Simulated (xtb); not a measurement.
# CH5FOSSi (SMILES OC[SiH](F)S) at GFN2-xTB

We compute a geometry optimisation of CH5FOSSi. 

The results are computed with xtb 6.7.1.

5 further runs of the same task are left out: 5 set aside as unsound or not needed.

**1. The structure to begin with**

The species is CH5FOSSi (10 atoms), meant as a singlet with charge 0. SMILES: `OC[SiH](F)S`. All atoms were displaced at random from a relaxed shape. The run starts from this shape.

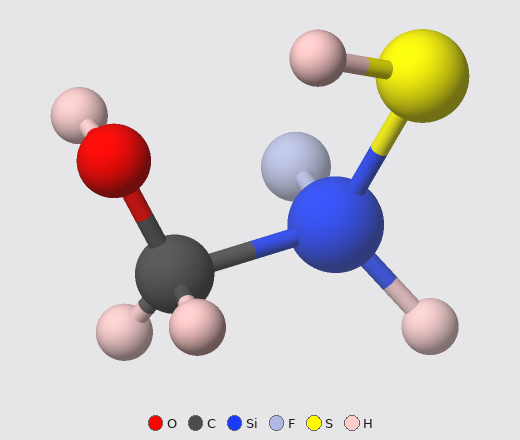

Viewed from a chosen angle; oxygen red, carbon dark grey, silicon blue, fluorine light blue, sulfur yellow, hydrogen pink.

**2. A structure relaxation at GFN2-xTB**

Input file geom.xyz:

```xyz
10

O      0.230780     1.199500     1.133850
C      0.699700    -0.150740     0.794860
Si    -0.284560    -0.783610    -0.757540
F     -1.695110    -1.303960    -0.140600
S     -0.781580     0.755330    -2.067250
H     -0.736130     0.942650     1.611170
H      1.770630     0.123280     0.437840
H      0.793720    -0.821630     1.506040
H      0.244690    -1.969860    -1.504690
H     -0.283050     1.772590    -1.207500
```

The run is started by

```console
$ xtb geom.xyz --gfn 2 -o lax > xtb.out
```

The program printed:

```text
* xtb version 6.7.1
[...]
          :  # basis functions                  37          :
[...]
          :  # electrons                        32          :
[...]
          :  Hamiltonian                  GFN2-xTB          :
[...]
          :  net charge                          0          :
          :  unpaired electrons                  0          :
[...]
   *** convergence criteria satisfied after 13 iterations ***
[...]
   *** GEOMETRY OPTIMIZATION CONVERGED AFTER 6 ITERATIONS ***
[...]
   *** convergence criteria satisfied after 3 iterations ***
[...]
         ::                     SUMMARY                     ::
         :::::::::::::::::::::::::::::::::::::::::::::::::::::
         :: total energy             -18.530138398749 Eh    ::
         :: gradient norm              0.001032538874 Eh/a0 ::
         :: HOMO-LUMO gap              5.150880445465 eV    ::
         ::.................................................::
         :: SCC energy               -18.637602501547 Eh    ::
         :: -> isotropic ES            0.055990940606 Eh    ::
         :: -> anisotropic ES          0.000468035810 Eh    ::
         :: -> anisotropic XC         -0.000496410757 Eh    ::
         :: -> dispersion             -0.006242363221 Eh    ::
         :: repulsion energy           0.107464102799 Eh    ::
         :: add. restraining           0.000000000000 Eh    ::
         :: total charge              -0.000000000000 e     ::
         :::::::::::::::::::::::::::::::::::::::::::::::::::::
[...]
        16        2.0000           -0.3944189             -10.7327 (HOMO)
        17                         -0.2051275              -5.5818 (LUMO)
[...]
     #   Z          covCN         q      C6AA      α(0)
     1   8 O        1.658    -0.447    21.791     6.302
     2   6 C        3.570    -0.019    21.738     6.783
     3  14 Si       3.382     0.568   106.743    20.432
     4   9 F        0.705    -0.258    11.860     4.066
     5  16 S        1.800    -0.339   155.833    21.011
     6   1 H        0.805     0.293     0.743     1.354
     7   1 H        0.925     0.040     2.455     2.450
     8   1 H        0.924     0.018     2.768     2.602
     9   1 H        0.923    -0.046     3.986     3.122
    10   1 H        0.923     0.191     1.148     1.676
[...]
molecular dipole:
                 x           y           z       tot (Debye)
 q only:        0.444      -0.370       0.178
   full:        0.552      -0.554       0.654       2.592
molecular quadrupole (traceless):
[...]
          | TOTAL ENERGY              -18.530138398749 Eh   |
          | GRADIENT NORM               0.001032538874 Eh/α |
          | HOMO-LUMO GAP               5.150880445465 eV   |
           -------------------------------------------------
[...]
```

Standard error:

```text
normal termination of xtb
```

It also wrote xtbopt.xyz:

```text
10
 energy: -18.530138398749 gnorm: 0.001032538874 xtb: 6.7.1
O            0.18154733856270        1.12556612538467        1.15922441925832
C            0.71544441393462       -0.11545348566173        0.71429527373419
Si          -0.29930939611587       -0.79792344306690       -0.75228642586330
F           -1.67514360729632       -1.33632412415956       -0.09239533327556
S           -0.74849807753831        0.82425875714386       -2.05890433584812
H           -0.67943296107856        0.96406417938725        1.55921899132217
H            1.74361063010146        0.09947036165253        0.42283386479903
H            0.75652206949863       -0.83191415893009        1.54052992831739
H            0.26143263120077       -1.92582479989008       -1.45645554419979
H           -0.29708304126913        1.75763058814004       -1.22988083824433
```

Wall time 0.24 s (1 thread of Intel Xeon at 2.50GHz (Skylake/Cascade Lake), shared host).

The path in brief:

| step | energy from the first frame kept (eV) |
| --- | --- |
| 0 | 0.0000 |
| 1 | -0.7905 |
| 2 | -0.9074 |
| 3 | -0.9249 |
| 4 | -0.9257 |
| 5 | -0.9259 |

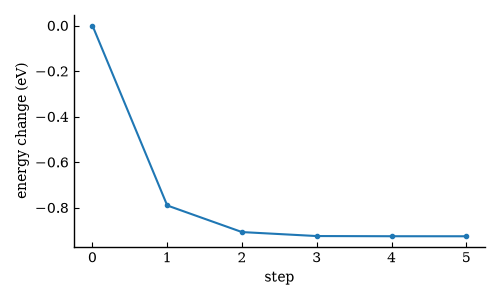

Energy along the run.

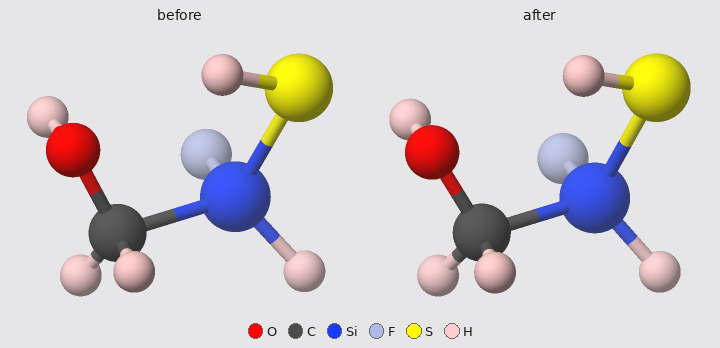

Before and after, at one scale.

After the run. Bond lengths: O1–C2 1.422 Å, C2–Si3 1.910 Å, Si3–F4 1.618 Å, Si3–S5 2.131 Å, O1–H6 0.963 Å, C2–H7 1.090 Å, C2–H8 1.094 Å, Si3–H9 1.443 Å, S5–H10 1.327 Å. Some angles: O1–C2–Si3 110.6°, C2–Si3–F4 104.9°, C2–Si3–S5 108.1°, F4–Si3–S5 108.9°, O1–C2–H7 105.4°, O1–C2–H8 110.4°, Si3–C2–H7 111.5°, Si3–C2–H8 111.5°, C2–O1–H6 108.6°, C2–Si3–H9 116.6°.

**3. Outcome**

At GFN2-xTB:

```
                      quantity          value
       total energy at the end   -18.53014 Eh
                 dipole moment         2.59 D
                   HOMO energy      -10.73 eV
                   LUMO energy       -5.58 eV
                 HOMO–LUMO gap        5.15 eV
             dispersion energy  -16.39 kJ/mol
mean polarisability (D4 model)     69.8 bohr³
```

What this shows: At the final geometry: Bond lengths: O1–C2 1.422 Å, C2–Si3 1.910 Å, Si3–F4 1.618 Å, Si3–S5 2.131 Å, O1–H6 0.963 Å, C2–H7 1.090 Å, C2–H8 1.094 Å, Si3–H9 1.443 Å, S5–H10 1.327 Å. Some angles: O1–C2–Si3 110.6°, C2–Si3–F4 104.9°, C2–Si3–S5 108.1°, F4–Si3–S5 108.9°, O1–C2–H7 105.4°, O1–C2–H8 110.4°, Si3–C2–H7 111.5°, Si3–C2–H8 111.5°, C2–O1–H6 108.6°, C2–Si3–H9 116.6°. The optimisation took 6 steps and changed the energy by -0.926 eV.
